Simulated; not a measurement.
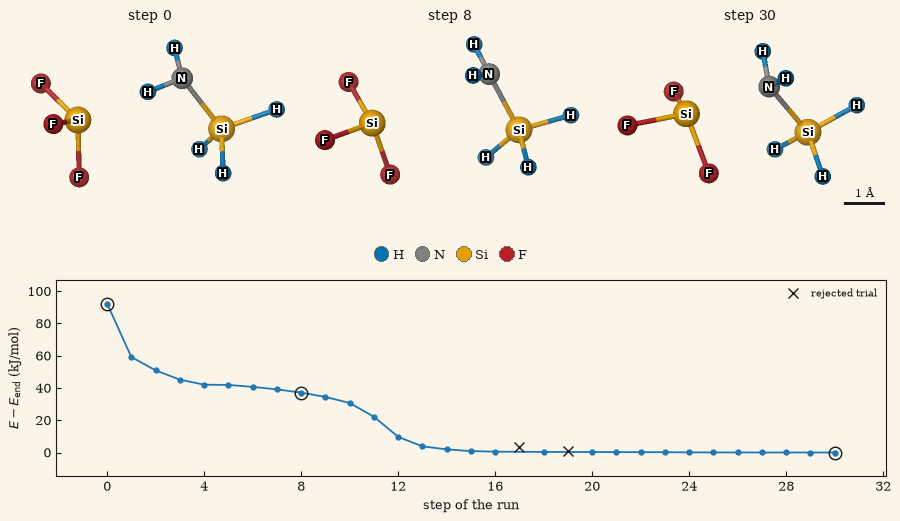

Frames of a relaxation of Si2NH5F3 (multiplicity 2) (started from a transition state, displaced along its imaginary mode), marked on the history of the run. The picture is a ball-and-stick view, seen at a tilt.

The calculation used UKS PBE0-D4/def2-TZVP.

Input file:
```yaml
crystal:
  periodic: [false, false, false]
  atoms:
    - {symbol: H, position_ang: [-0.261890, 0.053848, 0.790465]}
    - {symbol: N, position_ang: [-0.526207, -0.886101, 0.684080]}
    - {symbol: Si, position_ang: [-0.744030, -1.348860, -1.016594]}
    - {symbol: Si, position_ang: [0.716832, 1.680790, 0.761533]}
    - {symbol: F, position_ang: [2.095972, 1.417614, 1.486667]}
    - {symbol: F, position_ang: [0.002360, 2.919196, 1.443241]}
    - {symbol: F, position_ang: [1.005196, 2.033266, -0.746098]}
    - {symbol: H, position_ang: [0.196206, -1.477553, 1.132444]}
    - {symbol: H, position_ang: [-1.374211, -2.693861, -1.133074]}
    - {symbol: H, position_ang: [-1.637334, -0.319533, -1.600860]}
    - {symbol: H, position_ang: [0.527103, -1.378807, -1.801805]}
basis:
  gaussian: {orbitals: def2-TZVP}
magnetization: {spin_polarized: true, initial_magnetization: 1}
hamiltonian: {xc: pbe0, dispersion: d4}
relax: {f_tol: 0.005, max_steps: 200}
```

Launched with:
```bash
dft run in.yaml --threads 4 --pin off --events-out ev --progress --plain --max-ram 63488MiB --backend cuda --devices 0, --max-vram 37GiB
```

> What happens along the run?

After 28 accepted moves (30 points after the start) the energy has fallen by 92.3 kJ/mol. The largest force component goes from 4.1 to 0.003 eV/Å. The line search rejected the trial steps at points 17, 19 of the run. The atom that moves furthest after the best rigid fit is H1 (1.22 Å). By element the largest moves are H 1.22 Å, F 1.02 Å, N 0.40 Å, Si 0.37 Å. Among the contacts that change: H1–Si4 1.899 → 2.695 Å, N2–Si4 2.853 → 2.227 Å, Si3–Si4 3.805 → 3.381 Å, Si4–F7 1.575 → 1.609 Å. Bond angles that change, for instance: F5–Si4–F6 109.0° → 101.4°, N2–Si3–H11 113.8° → 107.6°, H10–Si3–H11 108.6° → 113.2°. From step 0 to 8: H and F atoms move most (0.90 Å), energy −55.2 kJ/mol. From step 8 to 30: F atoms move most (0.83 Å), energy −37.1 kJ/mol.

The PBE0-D4/def2-TZVP run behind this (11 atoms in its input) took 50 s of wall time on one NVIDIA H100 GPU, with 4 threads of AMD EPYC 7R13. The host and GPU were shared with other jobs. The program was a development build.
